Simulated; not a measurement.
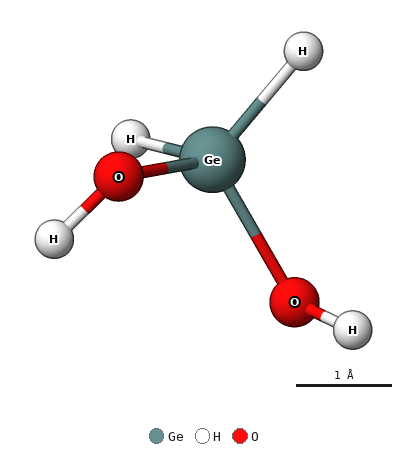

**Figure 1.** The starting structure (ball-and-stick view, seen at a tilt). Sticks mark near contacts. Bond lengths as drawn: Ge–H 1.52 Å, Ge–O 1.76 Å and H–O 0.94 Å.

# Molecular dynamics of GeH4O2 (part 1 of 4)

The run: molecular dynamics of GeH4O2. Method and program: RHF/def2-SVP.

It belongs to a series of runs on one base structure; here: dynamics from the start.

Output:
```
Engine: dft, x86_64-unknown-linux-gnu
Functional definition: HF
  exchange = exact_x
  correlation = 0
836 factors; integrals over basis functions are off by at most 3.7e-4 eV
mean field evaluation 1: about -60598.1822 eV, gradient 4.4e1 eV
mean field evaluation 2: about -60598.2186 eV, gradient 4.4e1 eV
mean field evaluation 4: about -60601.8516 eV, gradient 2.4e0 eV
mean field evaluation 8: about -60601.8757 eV, gradient 7.9e-5 eV
mean field -60601.87570778 eV, -2227.0778548341 hartree, gradient 2.6e-5 eV, S^2 0.000000; 0 other end points of the search recorded, 0 dependent functions left out
the calculation of the forces begins
reference -60601.87570778 eV, -2227.0778548341 hartree; 26, 26 occupied and 54, 54 virtual orbitals, 836 factors
md step     0: t =     0.00 fs  T =   100.0 K (target 100.0 K)  F+E_penalty+E_count = -60601.87570778 eV  E_kin = 0.064630 eV  conserved = -60601.81107778 eV  (31 SCF iters)
these checks for a lower state are left out or cut short: starts, cluster_reference, orbital_swaps, neighbouring_geometries, increment
836 factors; integrals over basis functions are off by at most 3.7e-4 eV
mean field evaluation 16: about -60601.8727 eV, gradient 1.6e-3 eV
mean field -60601.87269092 eV, -2227.0777439668 hartree, gradient 1.7e-5 eV, S^2 0.000000; 0 other end points of the search recorded, 0 dependent functions left out
the calculation of the forces begins
reference -60601.87269092 eV, -2227.0777439668 hartree; 26, 26 occupied and 54, 54 virtual orbitals, 836 factors
md step     1: t =     0.50 fs  T =    95.5 K (target 100.0 K)  F+E_penalty+E_count = -60601.87269092 eV  E_kin = 0.061734 eV  conserved = -60601.81095737 eV  (34 SCF iters)
[... from here on the SCF iterations and repeated set-up lines of each step are left out, up to the last step ...]
md step     2: t =     1.00 fs  T =    84.5 K (target 100.0 K)  F+E_penalty+E_count = -60601.86530586 eV  E_kin = 0.054582 eV  conserved = -60601.81072417 eV  (33 SCF iters)
md step     3: t =     1.50 fs  T =    72.1 K (target 100.0 K)  F+E_penalty+E_count = -60601.85710452 eV  E_kin = 0.046604 eV  conserved = -60601.81050371 eV  (35 SCF iters)
md step     4: t =     2.00 fs  T =    63.6 K (target 100.0 K)  F+E_penalty+E_count = -60601.85150333 eV  E_kin = 0.041117 eV  conserved = -60601.81039373 eV  (34 SCF iters)
md step     5: t =     2.50 fs  T =    61.6 K (target 100.0 K)  F+E_penalty+E_count = -60601.85022023 eV  E_kin = 0.039798 eV  conserved = -60601.81043580 eV  (35 SCF iters)
md step     6: t =     3.00 fs  T =    65.0 K (target 100.0 K)  F+E_penalty+E_count = -60601.85260085 eV  E_kin = 0.042017 eV  conserved = -60601.81060772 eV  (34 SCF iters)
md step     7: t =     3.50 fs  T =    69.9 K (target 100.0 K)  F+E_penalty+E_count = -60601.85598188 eV  E_kin = 0.045193 eV  conserved = -60601.81082706 eV  (35 SCF iters)
md step     8: t =     4.00 fs  T =    71.3 K (target 100.0 K)  F+E_penalty+E_count = -60601.85701678 eV  E_kin = 0.046099 eV  conserved = -60601.81097279 eV  (35 SCF iters)
md step     9: t =     4.50 fs  T =    66.1 K (target 100.0 K)  F+E_penalty+E_count = -60601.85356582 eV  E_kin = 0.042699 eV  conserved = -60601.81094096 eV  (34 SCF iters)
md step    10: t =     5.00 fs  T =    55.1 K (target 100.0 K)  F+E_penalty+E_count = -60601.84624353 eV  E_kin = 0.035612 eV  conserved = -60601.81072569 eV  (34 SCF iters)
md step    11: t =     5.50 fs  T =    43.4 K (target 100.0 K)  F+E_penalty+E_count = -60601.83841511 eV  E_kin = 0.028066 eV  conserved = -60601.81046173 eV  (34 SCF iters)
md step    12: t =     6.00 fs  T =    37.0 K (target 100.0 K)  F+E_penalty+E_count = -60601.83410482 eV  E_kin = 0.023888 eV  conserved = -60601.81034772 eV  (34 SCF iters)
md step    13: t =     6.50 fs  T =    38.2 K (target 100.0 K)  F+E_penalty+E_count = -60601.83503000 eV  E_kin = 0.024703 eV  conserved = -60601.81047878 eV  (35 SCF iters)
md step    14: t =     7.00 fs  T =    44.3 K (target 100.0 K)  F+E_penalty+E_count = -60601.83920092 eV  E_kin = 0.028622 eV  conserved = -60601.81075549 eV  (33 SCF iters)
md step    15: t =     7.50 fs  T =    48.9 K (target 100.0 K)  F+E_penalty+E_count = -60601.84238444 eV  E_kin = 0.031618 eV  conserved = -60601.81097563 eV  (34 SCF iters)
md step    16: t =     8.00 fs  T =    47.0 K (target 100.0 K)  F+E_penalty+E_count = -60601.84112423 eV  E_kin = 0.030367 eV  conserved = -60601.81100240 eV  (33 SCF iters)
md step    17: t =     8.50 fs  T =    37.6 K (target 100.0 K)  F+E_penalty+E_count = -60601.83486888 eV  E_kin = 0.024308 eV  conserved = -60601.81084112 eV  (33 SCF iters)
md step    18: t =     9.00 fs  T =    24.3 K (target 100.0 K)  F+E_penalty+E_count = -60601.82598916 eV  E_kin = 0.015701 eV  conserved = -60601.81059696 eV  (32 SCF iters)
md step    19: t =     9.50 fs  T =    12.6 K (target 100.0 K)  F+E_penalty+E_count = -60601.81821485 eV  E_kin = 0.008148 eV  conserved = -60601.81039406 eV  (35 SCF iters)
md step    20: t =    10.00 fs  T =     7.3 K (target 100.0 K)  F+E_penalty+E_count = -60601.81469647 eV  E_kin = 0.004715 eV  conserved = -60601.81031966 eV  (26 SCF iters)
md step    21: t =    10.50 fs  T =    10.1 K (target 100.0 K)  F+E_penalty+E_count = -60601.81660168 eV  E_kin = 0.006549 eV  conserved = -60601.81040171 eV  (27 SCF iters)
md step    22: t =    11.00 fs  T =    19.2 K (target 100.0 K)  F+E_penalty+E_count = -60601.82265538 eV  E_kin = 0.012420 eV  conserved = -60601.81060457 eV  (35 SCF iters)
md step    23: t =    11.50 fs  T =    29.8 K (target 100.0 K)  F+E_penalty+E_count = -60601.82971615 eV  E_kin = 0.019287 eV  conserved = -60601.81083498 eV  (35 SCF iters)
md step    24: t =    12.00 fs  T =    36.8 K (target 100.0 K)  F+E_penalty+E_count = -60601.83426663 eV  E_kin = 0.023756 eV  conserved = -60601.81096849 eV  (34 SCF iters)
md step    25: t =    12.50 fs  T =    37.1 K (target 100.0 K)  F+E_penalty+E_count = -60601.83434693 eV  E_kin = 0.023955 eV  conserved = -60601.81091077 eV  (34 SCF iters)
md step    26: t =    13.00 fs  T =    32.3 K (target 100.0 K)  F+E_penalty+E_count = -60601.83094754 eV  E_kin = 0.020849 eV  conserved = -60601.81067805 eV  (34 SCF iters)
md step    27: t =    13.50 fs  T =    27.7 K (target 100.0 K)  F+E_penalty+E_count = -60601.82767554 eV  E_kin = 0.017884 eV  conserved = -60601.81042525 eV  (34 SCF iters)
md step    28: t =    14.00 fs  T =    29.0 K (target 100.0 K)  F+E_penalty+E_count = -60601.82837506 eV  E_kin = 0.018715 eV  conserved = -60601.81034857 eV  (35 SCF iters)
md step    29: t =    14.50 fs  T =    37.8 K (target 100.0 K)  F+E_penalty+E_count = -60601.83420518 eV  E_kin = 0.024446 eV  conserved = -60601.81051572 eV  (34 SCF iters)
md step    30: t =    15.00 fs  T =    50.6 K (target 100.0 K)  F+E_penalty+E_count = -60601.84263648 eV  E_kin = 0.032686 eV  conserved = -60601.81080009 eV  (33 SCF iters)
md step    31: t =    15.50 fs  T =    60.8 K (target 100.0 K)  F+E_penalty+E_count = -60601.84930765 eV  E_kin = 0.039282 eV  conserved = -60601.81099743 eV  (34 SCF iters)
md step    32: t =    16.00 fs  T =    63.8 K (target 100.0 K)  F+E_penalty+E_count = -60601.85108738 eV  E_kin = 0.041208 eV  conserved = -60601.81099039 eV  (34 SCF iters)
md step    33: t =    16.50 fs  T =    59.4 K (target 100.0 K)  F+E_penalty+E_count = -60601.84792472 eV  E_kin = 0.038371 eV  conserved = -60601.81080598 eV  (34 SCF iters)
md step    34: t =    17.00 fs  T =    51.6 K (target 100.0 K)  F+E_penalty+E_count = -60601.84254148 eV  E_kin = 0.033364 eV  conserved = -60601.81056022 eV  (35 SCF iters)
md step    35: t =    17.50 fs  T =    46.1 K (target 100.0 K)  F+E_penalty+E_count = -60601.83869361 eV  E_kin = 0.029817 eV  conserved = -60601.81037712 eV  (34 SCF iters)
md step    36: t =    18.00 fs  T =    47.2 K (target 100.0 K)  F+E_penalty+E_count = -60601.83922554 eV  E_kin = 0.030506 eV  conserved = -60601.81033712 eV  (35 SCF iters)
md step    37: t =    18.50 fs  T =    55.8 K (target 100.0 K)  F+E_penalty+E_count = -60601.84476861 eV  E_kin = 0.036061 eV  conserved = -60601.81045786 eV  (35 SCF iters)
md step    38: t =    19.00 fs  T =    69.1 K (target 100.0 K)  F+E_penalty+E_count = -60601.85344485 eV  E_kin = 0.044669 eV  conserved = -60601.81069107 eV  (32 SCF iters)
md step    39: t =    19.50 fs  T =    81.7 K (target 100.0 K)  F+E_penalty+E_count = -60601.86164272 eV  E_kin = 0.052829 eV  conserved = -60601.81093091 eV  (34 SCF iters)
md step    40: t =    20.00 fs  T =    88.2 K (target 100.0 K)  F+E_penalty+E_count = -60601.86570128 eV  E_kin = 0.057004 eV  conserved = -60601.81104623 eV  (34 SCF iters)
md step    41: t =    20.50 fs  T =    86.0 K (target 100.0 K)  F+E_penalty+E_count = -60601.86393906 eV  E_kin = 0.055577 eV  conserved = -60601.81094976 eV  (34 SCF iters)
md step    42: t =    21.00 fs  T =    77.5 K (target 100.0 K)  F+E_penalty+E_count = -60601.85792795 eV  E_kin = 0.050062 eV  conserved = -60601.81068093 eV  (34 SCF iters)
md step    43: t =    21.50 fs  T =    68.7 K (target 100.0 K)  F+E_penalty+E_count = -60601.85181084 eV  E_kin = 0.044412 eV  conserved = -60601.81041874 eV  (34 SCF iters)
md step    44: t =    22.00 fs  T =    65.6 K (target 100.0 K)  F+E_penalty+E_count = -60601.84957080 eV  E_kin = 0.042423 eV  conserved = -60601.81036065 eV  (33 SCF iters)
md step    45: t =    22.50 fs  T =    69.6 K (target 100.0 K)  F+E_penalty+E_count = -60601.85209426 eV  E_kin = 0.044956 eV  conserved = -60601.81054815 eV  (35 SCF iters)
md step    46: t =    23.00 fs  T =    76.3 K (target 100.0 K)  F+E_penalty+E_count = -60601.85654547 eV  E_kin = 0.049344 eV  conserved = -60601.81082759 eV  (33 SCF iters)
md step    47: t =    23.50 fs  T =    79.7 K (target 100.0 K)  F+E_penalty+E_count = -60601.85861981 eV  E_kin = 0.051487 eV  conserved = -60601.81099303 eV  (34 SCF iters)
md step    48: t =    24.00 fs  T =    75.5 K (target 100.0 K)  F+E_penalty+E_count = -60601.85564541 eV  E_kin = 0.048795 eV  conserved = -60601.81094761 eV  (34 SCF iters)
md step    49: t =    24.50 fs  T =    64.6 K (target 100.0 K)  F+E_penalty+E_count = -60601.84814561 eV  E_kin = 0.041720 eV  conserved = -60601.81073932 eV  (33 SCF iters)
md step    50: t =    25.00 fs  T =    51.4 K (target 100.0 K)  F+E_penalty+E_count = -60601.83921298 eV  E_kin = 0.033216 eV  conserved = -60601.81049289 eV  (33 SCF iters)
md step    51: t =    25.50 fs  T =    41.7 K (target 100.0 K)  F+E_penalty+E_count = -60601.83262547 eV  E_kin = 0.026942 eV  conserved = -60601.81032869 eV  (34 SCF iters)
md step    52: t =    26.00 fs  T =    39.3 K (target 100.0 K)  F+E_penalty+E_count = -60601.83094092 eV  E_kin = 0.025402 eV  conserved = -60601.81031786 eV  (34 SCF iters)
md step    53: t =    26.50 fs  T =    44.5 K (target 100.0 K)  F+E_penalty+E_count = -60601.83433759 eV  E_kin = 0.028793 eV  conserved = -60601.81046673 eV  (35 SCF iters)
md step    54: t =    27.00 fs  T =    54.0 K (target 100.0 K)  F+E_penalty+E_count = -60601.84049887 eV  E_kin = 0.034877 eV  conserved = -60601.81071531 eV  (35 SCF iters)
md step    55: t =    27.50 fs  T =    61.8 K (target 100.0 K)  F+E_penalty+E_count = -60601.84557878 eV  E_kin = 0.039931 eV  conserved = -60601.81094727 eV  (33 SCF iters)
md step    56: t =    28.00 fs  T =    62.7 K (target 100.0 K)  F+E_penalty+E_count = -60601.84604883 eV  E_kin = 0.040545 eV  conserved = -60601.81102768 eV  (34 SCF iters)
md step    57: t =    28.50 fs  T =    55.1 K (target 100.0 K)  F+E_penalty+E_count = -60601.84077293 eV  E_kin = 0.035633 eV  conserved = -60601.81088126 eV  (33 SCF iters)
md step    58: t =    29.00 fs  T =    42.4 K (target 100.0 K)  F+E_penalty+E_count = -60601.83208559 eV  E_kin = 0.027434 eV  conserved = -60601.81057612 eV  (34 SCF iters)
md step    59: t =    29.50 fs  T =    31.6 K (target 100.0 K)  F+E_penalty+E_count = -60601.82467417 eV  E_kin = 0.020422 eV  conserved = -60601.81031842 eV  (34 SCF iters)
md step    60: t =    30.00 fs  T =    28.4 K (target 100.0 K)  F+E_penalty+E_count = -60601.82245682 eV  E_kin = 0.018339 eV  conserved = -60601.81030213 eV  (34 SCF iters)
md step    61: t =    30.50 fs  T =    33.2 K (target 100.0 K)  F+E_penalty+E_count = -60601.82570434 eV  E_kin = 0.021482 eV  conserved = -60601.81053175 eV  (33 SCF iters)
md step    62: t =    31.00 fs  T =    41.1 K (target 100.0 K)  F+E_penalty+E_count = -60601.83094875 eV  E_kin = 0.026594 eV  conserved = -60601.81081860 eV  (33 SCF iters)
md step    63: t =    31.50 fs  T =    45.6 K (target 100.0 K)  F+E_penalty+E_count = -60601.83375205 eV  E_kin = 0.029445 eV  conserved = -60601.81095529 eV  (33 SCF iters)
md step    64: t =    32.00 fs  T =    43.0 K (target 100.0 K)  F+E_penalty+E_count = -60601.83185024 eV  E_kin = 0.027819 eV  conserved = -60601.81087098 eV  (33 SCF iters)
md step    65: t =    32.50 fs  T =    35.1 K (target 100.0 K)  F+E_penalty+E_count = -60601.82634432 eV  E_kin = 0.022716 eV  conserved = -60601.81064142 eV  (33 SCF iters)
md step    66: t =    33.00 fs  T =    26.9 K (target 100.0 K)  F+E_penalty+E_count = -60601.82065395 eV  E_kin = 0.017403 eV  conserved = -60601.81040411 eV  (34 SCF iters)
md step    67: t =    33.50 fs  T =    23.9 K (target 100.0 K)  F+E_penalty+E_count = -60601.81842156 eV  E_kin = 0.015415 eV  conserved = -60601.81027705 eV  (34 SCF iters)
md step    68: t =    34.00 fs  T =    28.9 K (target 100.0 K)  F+E_penalty+E_count = -60601.82163091 eV  E_kin = 0.018708 eV  conserved = -60601.81031897 eV  (34 SCF iters)
md step    69: t =    34.50 fs  T =    41.3 K (target 100.0 K)  F+E_penalty+E_count = -60601.82963578 eV  E_kin = 0.026684 eV  conserved = -60601.81051836 eV  (34 SCF iters)
md step    70: t =    35.00 fs  T =    56.2 K (target 100.0 K)  F+E_penalty+E_count = -60601.83932729 eV  E_kin = 0.036340 eV  conserved = -60601.81079464 eV  (34 SCF iters)
md step    71: t =    35.50 fs  T =    67.3 K (target 100.0 K)  F+E_penalty+E_count = -60601.84642484 eV  E_kin = 0.043528 eV  conserved = -60601.81101377 eV  (33 SCF iters)
md step    72: t =    36.00 fs  T =    69.7 K (target 100.0 K)  F+E_penalty+E_count = -60601.84759513 eV  E_kin = 0.045022 eV  conserved = -60601.81103758 eV  (33 SCF iters)
md step    73: t =    36.50 fs  T =    62.7 K (target 100.0 K)  F+E_penalty+E_count = -60601.84256030 eV  E_kin = 0.040548 eV  conserved = -60601.81081581 eV  (34 SCF iters)
md step    74: t =    37.00 fs  T =    51.7 K (target 100.0 K)  F+E_penalty+E_count = -60601.83478028 eV  E_kin = 0.033415 eV  conserved = -60601.81046593 eV  (34 SCF iters)
md step    75: t =    37.50 fs  T =    44.4 K (target 100.0 K)  F+E_penalty+E_count = -60601.82959814 eV  E_kin = 0.028721 eV  conserved = -60601.81023082 eV  (34 SCF iters)
md step    76: t =    38.00 fs  T =    46.3 K (target 100.0 K)  F+E_penalty+E_count = -60601.83058771 eV  E_kin = 0.029897 eV  conserved = -60601.81028699 eV  (34 SCF iters)
md step    77: t =    38.50 fs  T =    56.0 K (target 100.0 K)  F+E_penalty+E_count = -60601.83692798 eV  E_kin = 0.036224 eV  conserved = -60601.81057849 eV  (33 SCF iters)
md step    78: t =    39.00 fs  T =    67.3 K (target 100.0 K)  F+E_penalty+E_count = -60601.84418415 eV  E_kin = 0.043525 eV  conserved = -60601.81087278 eV  (34 SCF iters)
md step    79: t =    39.50 fs  T =    73.3 K (target 100.0 K)  F+E_penalty+E_count = -60601.84773581 eV  E_kin = 0.047370 eV  conserved = -60601.81097018 eV  (34 SCF iters)
md step    80: t =    40.00 fs  T =    71.2 K (target 100.0 K)  F+E_penalty+E_count = -60601.84584742 eV  E_kin = 0.046019 eV  conserved = -60601.81083802 eV  (34 SCF iters)
md step    81: t =    40.50 fs  T =    63.6 K (target 100.0 K)  F+E_penalty+E_count = -60601.84031668 eV  E_kin = 0.041124 eV  conserved = -60601.81058310 eV  (33 SCF iters)
md step    82: t =    41.00 fs  T =    56.2 K (target 100.0 K)  F+E_penalty+E_count = -60601.83494950 eV  E_kin = 0.036330 eV  conserved = -60601.81035215 eV  (35 SCF iters)
md step    83: t =    41.50 fs  T =    54.3 K (target 100.0 K)  F+E_penalty+E_count = -60601.83329589 eV  E_kin = 0.035091 eV  conserved = -60601.81025614 eV  (34 SCF iters)
md step    84: t =    42.00 fs  T =    60.2 K (target 100.0 K)  F+E_penalty+E_count = -60601.83685872 eV  E_kin = 0.038905 eV  conserved = -60601.81033927 eV  (34 SCF iters)
md step    85: t =    42.50 fs  T =    72.0 K (target 100.0 K)  F+E_penalty+E_count = -60601.84434644 eV  E_kin = 0.046548 eV  conserved = -60601.81057265 eV  (34 SCF iters)
md step    86: t =    43.00 fs  T =    84.3 K (target 100.0 K)  F+E_penalty+E_count = -60601.85212540 eV  E_kin = 0.054507 eV  conserved = -60601.81085646 eV  (34 SCF iters)
md step    87: t =    43.50 fs  T =    90.6 K (target 100.0 K)  F+E_penalty+E_count = -60601.85581647 eV  E_kin = 0.058534 eV  conserved = -60601.81104160 eV  (34 SCF iters)
md step    88: t =    44.00 fs  T =    86.5 K (target 100.0 K)  F+E_penalty+E_count = -60601.85263495 eV  E_kin = 0.055930 eV  conserved = -60601.81099317 eV  (33 SCF iters)
md step    89: t =    44.50 fs  T =    73.5 K (target 100.0 K)  F+E_penalty+E_count = -60601.84342388 eV  E_kin = 0.047497 eV  conserved = -60601.81069505 eV  (34 SCF iters)
md step    90: t =    45.00 fs  T =    58.3 K (target 100.0 K)  F+E_penalty+E_count = -60601.83280154 eV  E_kin = 0.037649 eV  conserved = -60601.81031709 eV  (35 SCF iters)
md step    91: t =    45.50 fs  T =    49.3 K (target 100.0 K)  F+E_penalty+E_count = -60601.82652983 eV  E_kin = 0.031895 eV  conserved = -60601.81012703 eV  (34 SCF iters)
md step    92: t =    46.00 fs  T =    51.1 K (target 100.0 K)  F+E_penalty+E_count = -60601.82751287 eV  E_kin = 0.033049 eV  conserved = -60601.81026397 eV  (35 SCF iters)
md step    93: t =    46.50 fs  T =    60.7 K (target 100.0 K)  F+E_penalty+E_count = -60601.83371726 eV  E_kin = 0.039259 eV  conserved = -60601.81060494 eV  (33 SCF iters)
```

Time and hardware: the run behind this (7 atoms in its input) took 6.9 min of wall time on one thread of Intel Xeon 6975P-C (Granite Rapids), with a peak memory of 0.17 GiB. Command: `dft run input.yaml --threads 1 --pin off --max-ram 2048MiB --backend cpu --events-out ev --progress --plain --runs-dir out`. The host was shared, so the time is rough. The program was a development build.
